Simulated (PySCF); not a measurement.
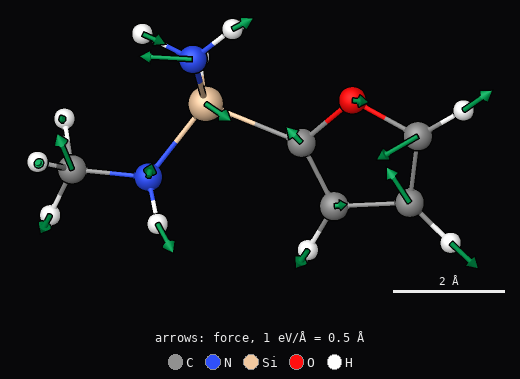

Starting geometry of C5H10N2OSi with the computed forces as green arrows. The picture is a ball-and-stick view, seen at a tilt.

The start comes from GFN2-xTB. Its atoms were then displaced at random by about 0.01 Å.

Method: PySCF 2.14.0, density-fitted response routines, PBE0-D3(BJ)/def2-SVP geometry optimisation, gas phase. 

> Is this structure relaxed? If not, where do the atoms go?

It isn't relaxed: the largest force vector, on an N atom, is 2.02 eV/Å. The final displacements have little in common with the starting forces (cosine between the two patterns 0.04). The largest moves after the best rigid fit, 0.59 Å, are those of H atoms. Largest moves by element: H 0.59 Å, N 0.35 Å, C 0.26 Å, Si 0.20 Å, O 0.02 Å. Near-neighbour distances that change, for instance: H–Si 1.457 → 1.498 Å, C–H 1.052 → 1.088 Å, C–H 1.074 → 1.105 Å, H–N 0.987 → 1.015 Å. Bond angles that change, for instance: Si–N–H 116.9° → 123.0°, C–N–H 110.2° → 114.0°, C–N–Si 123.4° → 127.1°. Among other motions, torsion angles change about N–Si by about 25°, N–Si by about 25°. The energy falls by 28.7 kJ/mol in 14 geometry steps. Cost: 6.4 min on 1 thread of Arm Neoverse N1, with other jobs on the host.
